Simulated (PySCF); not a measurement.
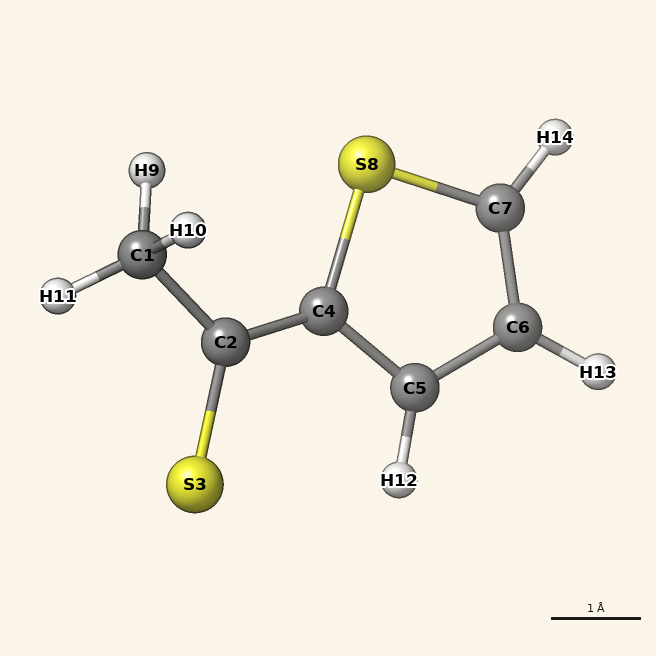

The view is orthographic, and the bar gives the scale. Geometry: a frame of a GFN2-xTB molecular-dynamics simulation, not a minimum.

Write Cartesian coordinates in Å in the frame of the picture: x to the right, y up, z towards the viewer, origin at the mean of the atomic positions.

```xyz
14
C6H6S2
C   -2.14   0.49   1.21
C   -1.19  -0.51   0.63
S   -1.54  -2.12   0.67
C   -0.08  -0.16  -0.20
C    0.96  -1.02  -0.62
C    2.12  -0.34  -0.99
C    1.92   1.02  -1.07
S    0.41   1.51  -0.58
H   -2.09   1.44   0.65
H   -1.62   0.77   2.13
H   -3.10   0.02   1.36
H    0.77  -2.07  -0.57
H    3.04  -0.84  -1.16
H    2.55   1.82  -1.46
```

The PBE0/pcSseg-1 NMR shielding run behind this (14 atoms in its input) took 59 s (wall time) on one thread (processor not recorded).
